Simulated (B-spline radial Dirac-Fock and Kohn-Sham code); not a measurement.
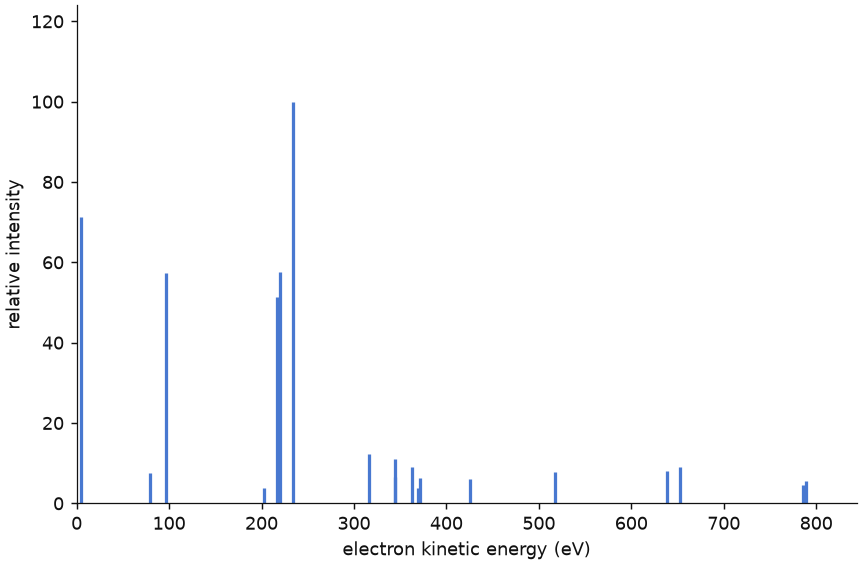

Auger and Coster–Kronig groups that fill an N5 (4d5/2) hole, as sticks. Kinetic energies count from the vacuum level; very weak lines are left out. Species: einsteinium in charge state +4 (Es⁴⁺), configuration [Rn] 5f9, inside a Watson sphere of charge −4 and radius 2.4 Å that stands in for a crystal. The calculation used independent-particle Coulomb rates on relativistic LDA orbitals, configuration-average energies from Dirac–Fock (a B-spline radial atomic code). Widths ruled by Coster–Kronig decay come out up to twice the measured ones in this model.

Question: How wide is the N5 level from this decay?

Answer: The non-radiative width is 6.86 eV.

Question: Which group is strongest?

Answer: N5-N7O5 at 234.0 eV, 22 % of the non-radiative width.
